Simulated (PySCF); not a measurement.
# Geometry relaxation of BH₂F

- system: BH₂F
- method: PBE0/def2-TZVP, RKS, dispersion D4 (PySCF 2.14.0)

The atoms were displaced at random from an optimised geometry. Figures and captions count atoms from 1; the log counts them from 0 in places.

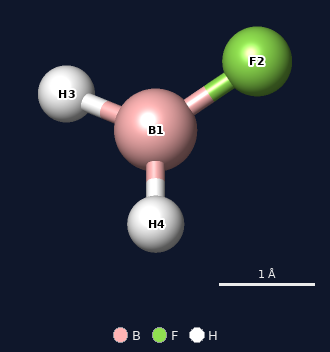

**Figure 1.** The input geometry (ball-and-stick view, seen at a tilt; atoms are numbered from 1 in the order of the input). Bond lengths as drawn: B–F 1.29 Å and B–H 1.14 to 1.22 Å.

**The input (job.py)**
```python
# BF
from pyscf import gto, dft
from pyscf.geomopt.geometric_solver import kernel as optimise

mol = gto.M(
    atom='mol.xyz',
    spin=0,
    basis='def2-tzvp',
    verbose=3,
    max_memory=1860,
)

mf = dft.RKS(mol, xc='pbe0')
mf = mf.density_fit(auxbasis='def2-universal-jkfit')
mf.disp = 'd4'
mf.grids.level = 4
mf.conv_tol = 1e-09
mf.max_cycle = 100
converged, mol_eq = optimise(mf, maxsteps=100)
print('converged:', converged)
print(mol_eq.tostring())

mf.reset(mol_eq)
mol = mol_eq
mf.kernel()
e_tot = mf.e_tot
print('Final energy', e_tot)
```

**File mol.xyz**
```
4

B      0.001918     0.010223    -0.044548
F      1.064463    -0.284487     0.627938
H     -1.024932    -0.618590     0.178605
H      0.054009     0.881629    -0.774542
```

Run as:
```bash
OMP_NUM_THREADS=1 python job.py
```

**Log**
```
#|     Arguments passed to driver run_optimizer():      |#
customengine              <pyscf.geomopt.geometric_solver.PySCFEngine object>
maxiter                   100
----------------------------------------------------------
Custom engine selected.
Bonds will be generated from interatomic distances less than 1.20 times sum of covalent radii
12 internal coordinates being used (instead of 12 Cartesians)
Internal coordinate system (atoms numbered from 1):
Distance 1-2
Distance 1-3
Distance 1-4
Angle 2-1-4
Angle 3-1-4
Out-of-Plane 1-2-3-4
Translation-X 1-4
Translation-Y 1-4
Translation-Z 1-4
Rotation-A 1-4
Rotation-B 1-4
Rotation-C 1-4
<class 'geometric.internal.Distance'> : 3
<class 'geometric.internal.Angle'> : 2
<class 'geometric.internal.OutOfPlane'> : 1
<class 'geometric.internal.TranslationX'> : 1
<class 'geometric.internal.TranslationY'> : 1
<class 'geometric.internal.TranslationZ'> : 1
<class 'geometric.internal.RotationA'> : 1
<class 'geometric.internal.RotationB'> : 1
<class 'geometric.internal.RotationC'> : 1
> ===== Optimization Info: ====
> Job type: Energy minimization
> Maximum number of optimization cycles: 100
> Initial / maximum trust radius (Angstrom): 0.100 / 0.300
> Convergence Criteria:
> Will converge when all 5 criteria are reached:
>  |Delta-E| < 1.00e-06
>  RMS-Grad  < 3.00e-04
>  Max-Grad  < 4.50e-04
>  RMS-Disp  < 1.20e-03
>  Max-Disp  < 1.80e-03
> === End Optimization Info ===

Geometry optimization cycle 1
Cartesian coordinates (Angstrom)
 Atom        New coordinates             dX        dY        dZ
   B   0.001918   0.010223  -0.044548    0.000000  0.000000  0.000000
   F   1.064463  -0.284487   0.627938    0.000000  0.000000  0.000000
   H  -1.024932  -0.618590   0.178605    0.000000  0.000000  0.000000
   H   0.054009   0.881629  -0.774542    0.000000 -0.000000  0.000000

WARN: Mole.unit (angstrom) is changed to Bohr

converged SCF energy = -125.838583777523
--------------- DFRKS_Scanner gradients ---------------
         x                y                z
0 B     0.0312064069     0.0194484829    -0.0125929829
1 F    -0.0196752234     0.0075927621    -0.0120790748
2 H    -0.0098190123    -0.0035453984     0.0024130459
3 H    -0.0017200938    -0.0234832684     0.0222675551
----------------------------------------------
cycle 1: E = -125.838583778  dE = -125.839  norm(grad) = 0.0571525
Step    0 : Gradient = 2.858e-02/3.887e-02 (rms/max) Energy = -125.8385837775
Hessian Eigenvalues: 4.50000e-02 5.00000e-02 5.00000e-02 ... 2.29540e-01 2.98103e-01 6.95965e-01

Geometry optimization cycle 2
Cartesian coordinates (Angstrom)
 Atom        New coordinates             dX        dY        dZ
   B  -0.025043   0.052173   0.005854   -0.026961  0.041950  0.050402
   F   1.059789  -0.327278   0.634426   -0.004674 -0.042791  0.006488
   H  -0.990723  -0.639995   0.176835    0.034209 -0.021405 -0.001770
   H   0.051770   0.903343  -0.830024   -0.002239  0.021714 -0.055482
converged SCF energy = -125.839841688843
--------------- DFRKS_Scanner gradients ---------------
         x                y                z
0 B     0.0035037446     0.0148798032     0.0122588332
1 F    -0.0063730859    -0.0042336686    -0.0054642881
2 H     0.0028731711    -0.0055891756    -0.0028130981
3 H     0.0000094294    -0.0050832924    -0.0039676059
----------------------------------------------
cycle 2: E = -125.839841689  dE = -0.00125791  norm(grad) = 0.0236929
Step    1 : Displace = 5.502e-02/7.107e-02 (rms/max) Trust = 1.000e-01 (=) Grad = 1.185e-02/1.959e-02 (rms/max) E (change) = -125.8398416888 (-1.258e-03) Quality = 0.430
Hessian Eigenvalues: 4.99998e-02 5.00000e-02 5.00000e-02 ... 2.34958e-01 2.97610e-01 6.44923e-01

Geometry optimization cycle 3
Cartesian coordinates (Angstrom)
 Atom        New coordinates             dX        dY        dZ
   B  -0.008201  -0.039156  -0.057907    0.016841 -0.091329 -0.063761
   F   1.072644  -0.308113   0.667312    0.012855  0.019166  0.032886
   H  -1.005982  -0.611584   0.196522   -0.015259  0.028411  0.019687
   H   0.037275   0.947325  -0.819517   -0.014495  0.043982  0.010507
converged SCF energy = -125.838807112905
--------------- DFRKS_Scanner gradients ---------------
         x                y                z
0 B    -0.0116990428    -0.0292085866    -0.0034551780
1 F     0.0077967363     0.0009410768     0.0097916819
2 H     0.0057173279     0.0090715916     0.0017460345
3 H    -0.0018144047     0.0191940994    -0.0080987159
----------------------------------------------
cycle 3: E = -125.838807113  dE = 0.00103458  norm(grad) = 0.0414104
Step    2 : Displace = 6.704e-02/1.126e-01 (rms/max) Trust = 1.000e-01 (=) Grad = 2.071e-02/3.165e-02 (rms/max) E (change) = -125.8388071129 (+1.035e-03) Quality = -0.321
Hessian Eigenvalues: 5.00000e-02 5.00000e-02 5.00000e-02 ... 2.26764e-01 2.63950e-01 6.53394e-01

Geometry optimization cycle 4
Cartesian coordinates (Angstrom)
 Atom        New coordinates             dX        dY        dZ
   B  -0.013551  -0.011277  -0.029005   -0.005350  0.027879  0.028902
   F   1.082596  -0.297210   0.644498    0.009952  0.010902 -0.022813
   H  -1.021745  -0.618167   0.178155   -0.015762 -0.006583 -0.018366
   H   0.048358   0.915264  -0.807003    0.011083 -0.032062  0.012514
converged SCF energy = -125.840952691023
--------------- DFRKS_Scanner gradients ---------------
         x                y                z
0 B    -0.0018681698    -0.0114642122     0.0030583057
1 F     0.0030071446     0.0027446165     0.0005852725
2 H    -0.0012192882     0.0033498228    -0.0012240743
3 H     0.0000727190     0.0053874742    -0.0024150337
----------------------------------------------
cycle 4: E = -125.840952691  dE = -0.00214558  norm(grad) = 0.0145003
Step    3 : Displace = 3.284e-02/4.044e-02 (rms/max) Trust = 3.352e-02 (-) Grad = 7.250e-03/1.201e-02 (rms/max) E (change) = -125.8409526910 (-2.146e-03) Quality = 0.979
Hessian Eigenvalues: 5.00000e-02 5.00000e-02 5.00000e-02 ... 2.47268e-01 3.10688e-01 6.52505e-01

Geometry optimization cycle 5
Cartesian coordinates (Angstrom)
 Atom        New coordinates             dX        dY        dZ
   B  -0.012530   0.027521  -0.039775    0.001022  0.038798 -0.010769
   F   1.047571  -0.321145   0.645698   -0.035026 -0.023934  0.001199
   H  -0.989751  -0.634790   0.196706    0.031993 -0.016623  0.018551
   H   0.050703   0.916187  -0.816243    0.002345  0.000923 -0.009240
converged SCF energy = -125.840663254546
--------------- DFRKS_Scanner gradients ---------------
         x                y                z
0 B     0.0098766151     0.0121506719    -0.0060476362
1 F    -0.0094606402    -0.0024588578    -0.0015330706
2 H     0.0011905159    -0.0041236745     0.0036310156
3 H    -0.0016175333    -0.0055660448     0.0039659360
----------------------------------------------
cycle 5: E = -125.840663255  dE = 0.000289436  norm(grad) = 0.0214614
Step    4 : Displace = 3.591e-02/4.187e-02 (rms/max) Trust = 4.741e-02 (+) Grad = 1.073e-02/1.679e-02 (rms/max) E (change) = -125.8406632545 (+2.894e-04) Quality = -0.424
Hessian Eigenvalues: 4.99991e-02 5.00000e-02 5.00000e-02 ... 2.59192e-01 4.01992e-01 6.69399e-01

Geometry optimization cycle 6
Cartesian coordinates (Angstrom)
 Atom        New coordinates             dX        dY        dZ
   B  -0.015371   0.011697  -0.030723   -0.002842 -0.015824  0.009051
   F   1.067611  -0.309122   0.643111    0.020040  0.012023 -0.002587
   H  -1.006966  -0.627451   0.185146   -0.017215  0.007340 -0.011560
   H   0.050817   0.912624  -0.811300    0.000113 -0.003563  0.004943
converged SCF energy = -125.841258425727
--------------- DFRKS_Scanner gradients ---------------
         x                y                z
0 B     0.0023242942     0.0022786289    -0.0012070598
1 F    -0.0016385698    -0.0003150272    -0.0002739639
2 H    -0.0002439813    -0.0007206750     0.0005575861
3 H    -0.0004429298    -0.0012342296     0.0009448783
----------------------------------------------
cycle 6: E = -125.841258426  dE = -0.000595171  norm(grad) = 0.00429101
Step    5 : Displace = 1.880e-02/2.326e-02 (rms/max) Trust = 1.795e-02 (-) Grad = 2.146e-03/3.472e-03 (rms/max) E (change) = -125.8412584257 (-5.952e-04) Quality = 0.967
Hessian Eigenvalues: 4.99989e-02 4.99999e-02 5.00000e-02 ... 2.60278e-01 4.15457e-01 6.58697e-01

Geometry optimization cycle 7
Cartesian coordinates (Angstrom)
 Atom        New coordinates             dX        dY        dZ
   B  -0.016831   0.008962  -0.028829   -0.001459 -0.002735  0.001895
   F   1.070809  -0.307670   0.642043    0.003198  0.001452 -0.001068
   H  -1.009196  -0.626621   0.183363   -0.002231  0.000829 -0.001784
   H   0.051289   0.912671  -0.811324    0.000472  0.000047 -0.000025
converged SCF energy = -125.841276657473
--------------- DFRKS_Scanner gradients ---------------
         x                y                z
0 B     0.0001705487     0.0000712000     0.0000875586
1 F    -0.0001195599    -0.0000122597    -0.0000280840
2 H     0.0000281117     0.0000208861    -0.0000402784
3 H    -0.0000783480    -0.0000690481     0.0000019815
----------------------------------------------
cycle 7: E = -125.841276657  dE = -1.82317e-05  norm(grad) = 0.000266111
Step    6 : Displace = 2.969e-03/3.688e-03 (rms/max) Trust = 2.539e-02 (+) Grad = 1.331e-04/2.045e-04 (rms/max) E (change) = -125.8412766575 (-1.823e-05) Quality = 1.033
Hessian Eigenvalues: 4.99138e-02 4.99999e-02 5.00000e-02 ... 2.57953e-01 4.12708e-01 6.52537e-01

Geometry optimization cycle 8
Cartesian coordinates (Angstrom)
 Atom        New coordinates             dX        dY        dZ
   B  -0.016988   0.008654  -0.029195   -0.000157 -0.000308 -0.000366
   F   1.070959  -0.307801   0.641473    0.000150 -0.000130 -0.000570
   H  -1.009448  -0.626804   0.183420   -0.000252 -0.000182  0.000057
   H   0.051512   0.912816  -0.811380    0.000223  0.000145 -0.000056
converged SCF energy = -125.841276778335
--------------- DFRKS_Scanner gradients ---------------
         x                y                z
0 B     0.0000753490    -0.0000185364     0.0000466082
1 F    -0.0000335543     0.0000159403     0.0000034247
2 H    -0.0000178678     0.0000046381    -0.0000116405
3 H    -0.0000230361     0.0000088451    -0.0000172119
----------------------------------------------
cycle 8: E = -125.841276778  dE = -1.20862e-07  norm(grad) = 0.000104721
```

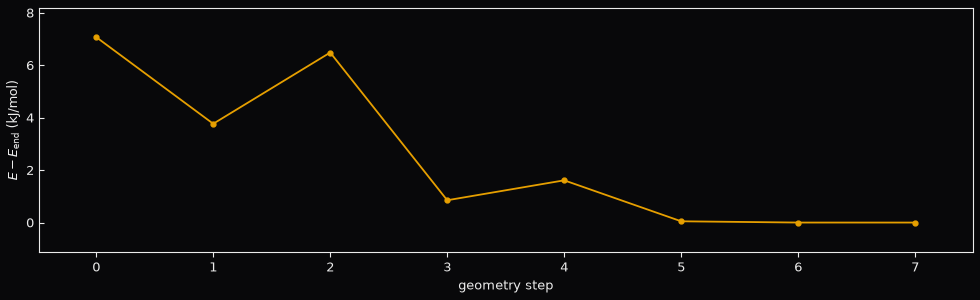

**Figure 2.** Progress of the relaxation, step by step (steps are counted from 0).

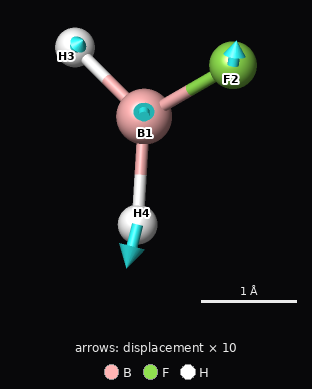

**Figure 3.** The starting structure with the displacements as teal arrows, magnified 10 times (ball-and-stick view, seen at a tilt). The two geometries are laid on each other by the best rigid fit. Over 7 geometry steps the energy falls by 7.07 kJ/mol. The largest force component goes from 1.6 to 0.0039 eV/Å. The atom that moves furthest after the best rigid fit is H4 (0.048 Å). Largest moves by element: H 0.048 Å, F 0.028 Å, B 0.025 Å. Among the contacts that change: B1–H4 1.138 → 1.198 Å, B1–H3 1.225 → 1.197 Å, B1–F2 1.292 → 1.317 Å. (Atoms are counted from 1 in the order of the input.)

```
Step    7 : Displace = 2.905e-04/3.395e-04 (rms/max) Trust = 3.591e-02 (+) Grad = 5.236e-05/9.052e-05 (rms/max) E (change) = -125.8412767783 (-1.209e-07) Quality = 1.050
Hessian Eigenvalues: 4.99138e-02 4.99999e-02 5.00000e-02 ... 2.57953e-01 4.12708e-01 6.52537e-01
Converged! =D

converged: True
B          -0.01698757        0.00865357       -0.02919454
F           1.07095896       -0.30780058        0.64147343
H          -1.00944795       -0.62680358        0.18341955
H           0.05151179        0.91281591       -0.81137975
converged SCF energy = -125.841276778331
Final energy -125.84127677833126
```

**Trajectory as extended XYZ (Å, eV, eV/Å), 8 frames, from step=0 to step=7**
```
4
Properties=species:S:1:pos:R:3:forces:R:3 step=0 energy=-3424.24231
B     0.0019    0.0102   -0.0445   -1.6047  -1.0001   0.6476
F     1.0645   -0.2845    0.6279    1.0117  -0.3904   0.6211
H    -1.0249   -0.6186    0.1786    0.5049   0.1823  -0.1241
H     0.0540    0.8816   -0.7745    0.0885   1.2076  -1.1450
4
Properties=species:S:1:pos:R:3:forces:R:3 step=1 energy=-3424.27654
B    -0.0250    0.0522    0.0059   -0.1802  -0.7651  -0.6304
F     1.0598   -0.3273    0.6344    0.3277   0.2177   0.2810
H    -0.9907   -0.6400    0.1768   -0.1477   0.2874   0.1447
H     0.0518    0.9033   -0.8300   -0.0005   0.2614   0.2040
4
Properties=species:S:1:pos:R:3:forces:R:3 step=2 energy=-3424.24839
B    -0.0082   -0.0392   -0.0579    0.6016   1.5020   0.1777
F     1.0726   -0.3081    0.6673   -0.4009  -0.0484  -0.5035
H    -1.0060   -0.6116    0.1965   -0.2940  -0.4665  -0.0898
H     0.0373    0.9473   -0.8195    0.0933  -0.9870   0.4165
4
Properties=species:S:1:pos:R:3:forces:R:3 step=3 energy=-3424.30677
B    -0.0136   -0.0113   -0.0290    0.0961   0.5895  -0.1573
F     1.0826   -0.2972    0.6445   -0.1546  -0.1411  -0.0301
H    -1.0217   -0.6182    0.1782    0.0627  -0.1723   0.0629
H     0.0484    0.9153   -0.8070   -0.0037  -0.2770   0.1242
4
Properties=species:S:1:pos:R:3:forces:R:3 step=4 energy=-3424.29889
B    -0.0125    0.0275   -0.0398   -0.5079  -0.6248   0.3110
F     1.0476   -0.3211    0.6457    0.4865   0.1264   0.0788
H    -0.9898   -0.6348    0.1967   -0.0612   0.2120  -0.1867
H     0.0507    0.9162   -0.8162    0.0832   0.2862  -0.2039
4
Properties=species:S:1:pos:R:3:forces:R:3 step=5 energy=-3424.31509
B    -0.0154    0.0117   -0.0307   -0.1195  -0.1172   0.0621
F     1.0676   -0.3091    0.6431    0.0843   0.0162   0.0141
H    -1.0070   -0.6275    0.1851    0.0125   0.0371  -0.0287
H     0.0508    0.9126   -0.8113    0.0228   0.0635  -0.0486
4
Properties=species:S:1:pos:R:3:forces:R:3 step=6 energy=-3424.31558
B    -0.0168    0.0090   -0.0288   -0.0088  -0.0037  -0.0045
F     1.0708   -0.3077    0.6420    0.0061   0.0006   0.0014
H    -1.0092   -0.6266    0.1834   -0.0014  -0.0011   0.0021
H     0.0513    0.9127   -0.8113    0.0040   0.0036  -0.0001
4
Properties=species:S:1:pos:R:3:forces:R:3 step=7 energy=-3424.31559
B    -0.0170    0.0087   -0.0292   -0.0039   0.0010  -0.0024
F     1.0710   -0.3078    0.6415    0.0017  -0.0008  -0.0002
H    -1.0094   -0.6268    0.1834    0.0009  -0.0002   0.0006
H     0.0515    0.9128   -0.8114    0.0012  -0.0005   0.0009
```

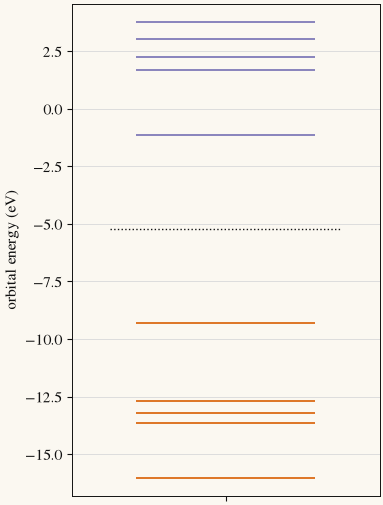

**Figure 4.** Orbital energies near the frontier; the dotted line parts filled from empty levels, and levels within 0.02 eV of each other stand side by side. Highest filled −9.32 eV, lowest empty −1.16 eV, 8.16 eV apart.

**Key numbers**

```csv
quantity,value
outcome,converged
total energy,−125.841277 hartree
dispersion energy,−0.000633 hartree
basis functions,74
HOMO,−9.32 eV
LUMO,−1.16 eV
dipole moment,0.73 D
hardware,"1 thread of Arm Neoverse V2, 24 GiB of memory available, shared host"
wall time,28 s
peak memory,0.76 GiB
```
